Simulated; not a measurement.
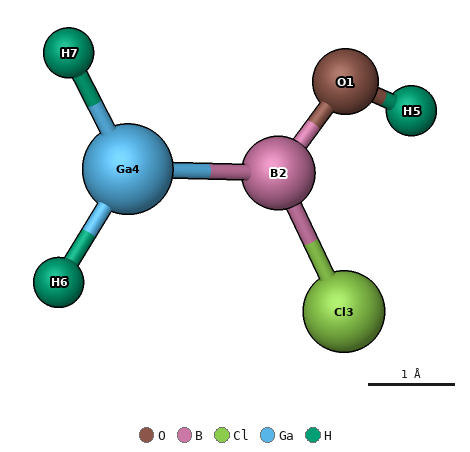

Fig. 1: The structure (ball-and-stick view, seen at an oblique angle; atoms are numbered from 1 in the order of the input). Sticks mark near contacts.

## Run report: GaBH3ClO (charge −1), single-point calculation

System: GaBH3ClO, charge −1, multiplicity 2.
Method: MP2/def2-SVP, UHF.

The geometry was optimised with PBE0/def2-SVP.

**What the program printed**
```
Functional definition: HF
  name "HF"
  exchange = exact_x
  correlation = 0
909 factors; integrals over basis functions are off by at most 1.6e-3 eV
mean field evaluation 1: about -67581.1145 eV, gradient 1.7e1 eV
mean field evaluation 2: about -67581.1691 eV, gradient 1.7e1 eV
mean field evaluation 4: about -67583.2515 eV, gradient 2.1e0 eV
mean field evaluation 8: about -67583.2932 eV, gradient 2.7e-1 eV
mean field -67583.29468587 eV, -2483.6402701034 hartree, gradient 3.7e-6 eV, S^2 0.760800; 0 other end points of the search recorded, 0 dependent functions left out
16 core orbitals not correlated: weight in the atoms' cores, before any rotation towards them, 1.000 or more for the frozen orbitals, at most 0.000 for the correlated occupied ones
reference -67583.29468587 eV, -2483.6402701034 hartree; 17, 16 occupied and 60, 61 virtual orbitals, 909 factors
second order -17.04599970 eV of doubles, -0.00000000 eV of singles
Total energy: -67600.34068557 eV, -2484.2666990382 hartree
```

This output came from the following input.

**The input**
```yaml
crystal:
  periodic: [false, false, false]
  atoms:
    - symbol: O
      position_ang: [-0.232155, -1.325603, 1.193831]
    - symbol: B
      position_ang: [-0.104698, -0.600382, 0.025243]
    - symbol: Cl
      position_ang: [-0.299167, -1.719200, -1.466885]
    - symbol: Ga
      position_ang: [0.244048, 1.396919, -0.179770]
    - symbol: H
      position_ang: [-0.393882, -2.249045, 0.966108]
    - symbol: H
      position_ang: [0.368025, 2.109112, -1.604417]
    - symbol: H
      position_ang: [0.417628, 2.388300, 1.065892]
basis:
  gaussian: {orbitals: def2-SVP}
total_charge: -1
magnetization: {spin_polarized: true, initial_magnetization: 1}
correlation: {method: mp2, frozen_orbitals: {B: 1, Cl: 5, Ga: 9, H: 0, O: 1}}
```

Run as:
```bash
dft run input.yaml --threads 1 --pin off --max-ram 3480MiB --events-out events.jsonl --progress --plain --runs-dir runs
```

**Key numbers**

```json
{"quantity": "outcome", "value": "converged"}
{"quantity": "total energy", "value": "−2484.266699 hartree"}
{"quantity": "SCF energy", "value": "−2483.640270 hartree"}
{"quantity": "MP2 energy", "value": "−2484.266699 hartree"}
{"quantity": "correlation energy", "value": "−0.626429 hartree"}
{"quantity": "basis functions", "value": "93"}
{"quantity": "⟨S²⟩", "value": "0.761"}
{"quantity": "SCF solution under orbital rotations", "value": "stable"}
{"quantity": "hardware", "value": "1 thread of Arm Neoverse V2, 112 GiB of memory available, shared host"}
{"quantity": "wall time", "value": "2.4 s"}
{"quantity": "peak memory", "value": "0.21 GiB"}
```
